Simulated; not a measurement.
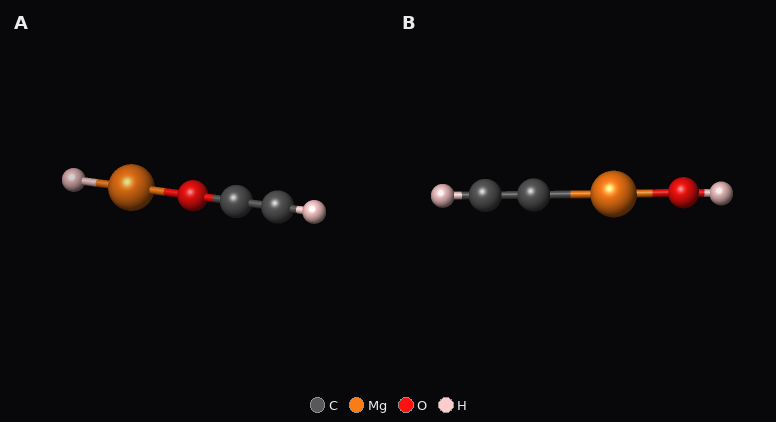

2 stationary structures of one formula. Geometries: PBE0-D4/def2-TZVP. Electronic energies: RHF-CCSD(T) (frozen core)/def2-TZVPP, without zero-point energy. No frequency run is at hand to confirm each as a minimum.

> Which structure is the most stable?

B is lowest (C∞v); A lies 1.297 eV above it (C∞v).

Of two timed runs behind this (CCSD(T)/def2-TZVPP; inputs of 6 atoms), the shorter took 22 s of wall time and the longer 53 s, on 2 threads of Arm Neoverse N1. The hosts were shared with other jobs. The program was a development build.
